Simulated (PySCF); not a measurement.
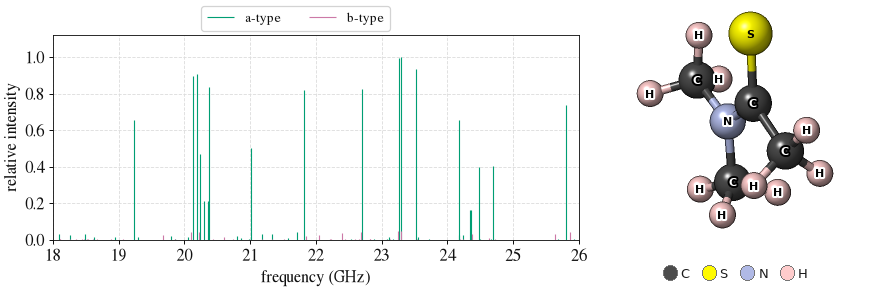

C₄H₉NS, SMILES CC(=S)N(C)C. Simulated rotational absorption lines between 18 and 26 GHz at 3 K: rigid rotor with the equilibrium constants and dipole of one optimised conformer (PBE0-D3(BJ)/def2-SVP, PySCF 2.14.0), commonest isotopes; no centrifugal distortion, hyperfine structure, internal rotation or nuclear-spin weights; lines within 1 MHz of each other are summed. Lines of different type are drawn apart.

What are the rotational constants, and what kind of rotor is it?

Rotational constants A, B, C = 4.105, 2.396, 1.558 GHz; Ray's κ = −0.34, an asymmetric top on the prolate side.

Assign the strongest lines, as J(Ka,Kc).

| GHz | upper | lower | type | relative intensity |
| --- | --- | --- | --- | --- |
| 23.29 | 7(0,7) | 6(0,6) | a | 1.00 |
| 23.27 | 7(1,7) | 6(1,6) | a | 1.00 |
| 23.52 | 6(1,5) | 5(1,4) | a | 0.93 |
| 20.20 | 6(0,6) | 5(0,5) | a | 0.91 |
| 20.13 | 6(1,6) | 5(1,5) | a | 0.90 |
| 20.38 | 5(1,4) | 4(1,3) | a | 0.84 |
| 22.70 | 6(2,5) | 5(2,4) | a | 0.83 |
| 21.83 | 5(2,3) | 4(2,2) | a | 0.82 |

Caveats: coarse grid, loose stop and no frequency check, small forces are noise and the end may be a saddle.

Cost: the PBE0-D3(BJ)/def2-SVP geometry optimisation behind this (15 atoms in its input) took 50 s on one thread (processor not recorded).
